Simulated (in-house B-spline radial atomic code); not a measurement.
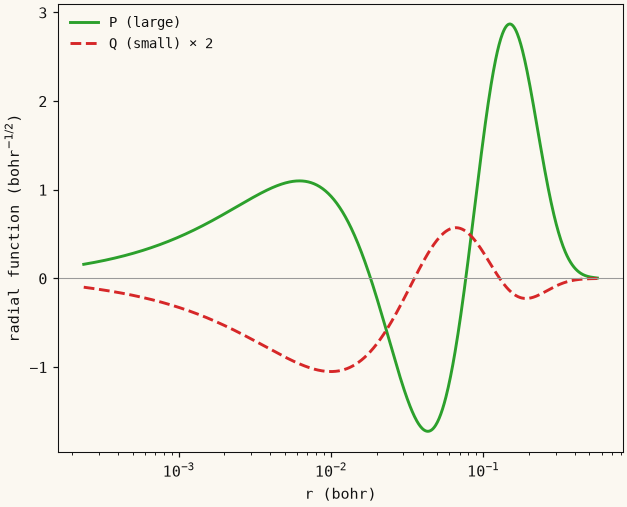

The polonium ion Po⁶⁷⁺; electrons: [Ne] 3s2 3p5 (open shells shared over both j by 2j + 1). Level of theory: Dirac-Coulomb exchange-only LDA (Slater), spherical fractional occupations, Fermi nucleus, basis-set limit. Computed with an in-house B-spline radial code.

The plot shows the large and small radial components of the 3s1/2 spinor.

### Read the plot.

The spinor has κ = −1: the large component has l = 0 and 2 radial nodes (r = 0.0182 and 0.0770 bohr), the small one has l = 1. The small component carries 0.94 % of the norm; ⟨r⟩ = 0.157 bohr and the eigenvalue is −8766 eV.

Run time: the run behind this needed 0.35 s on one thread (processor not recorded).
